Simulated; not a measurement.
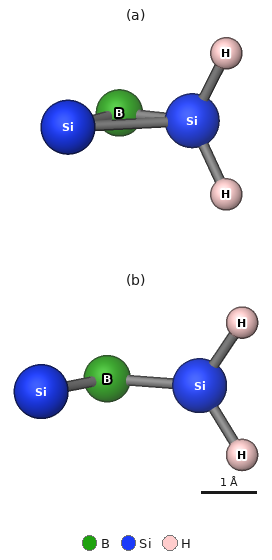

The structure of BSi₂H₂ (multiplicity 2) before (top) and after (bottom) a relaxation, at one scale.

A ball-and-stick model, seen at a tilt.

All numbers below come from UKS PBE-D4/def2-SVP.

Input file:
```yaml
crystal:
  periodic: [false, false, false]
  atoms:
    - {symbol: B, position_ang: [-0.892155, -0.171315, 0.937610]}
    - {symbol: Si, position_ang: [0.683996, -0.953619, 1.515000]}
    - {symbol: Si, position_ang: [-0.132375, 0.238785, -0.404843]}
    - {symbol: H, position_ang: [-0.192884, -0.697808, -1.577961]}
    - {symbol: H, position_ang: [0.533418, 1.583958, -0.469805]}
basis:
  gaussian: {orbitals: def2-SVP}
magnetization: {spin_polarized: true, initial_magnetization: 1}
hamiltonian: {xc: pbe, dispersion: d4}
relax: {f_tol: 0.03, max_steps: 250}
```

Run as
```bash
dft run in.yaml --threads 2 --pin off --events-out ev --progress --plain --max-ram 4352MiB
```

Summarise the run.

Answer. The energy falls by 158.3 kJ/mol in 5 geometry steps. The largest force component goes from 8.9 to 0.0083 eV/Å. The largest move after the best rigid fit is that of Si2, 0.50 Å. Largest moves by element: Si 0.50 Å, H 0.30 Å, B 0.24 Å. Among the contacts that change: Si2–Si3 2.403 → 2.997 Å, B1–Si3 1.596 → 1.874 Å, B1–Si2 1.852 → 1.885 Å. Bond angles that change, for instance: Si2–B1–Si3 88.0° → 105.7°, H4–Si3–H5 122.8° → 110.6°, B1–Si3–H4 118.5° → 124.7°.

Cost: the run behind this (5 atoms in its input) needed 10 s of wall time on 2 threads of Arm Neoverse V2. The host was shared with other jobs. The program was a development build.
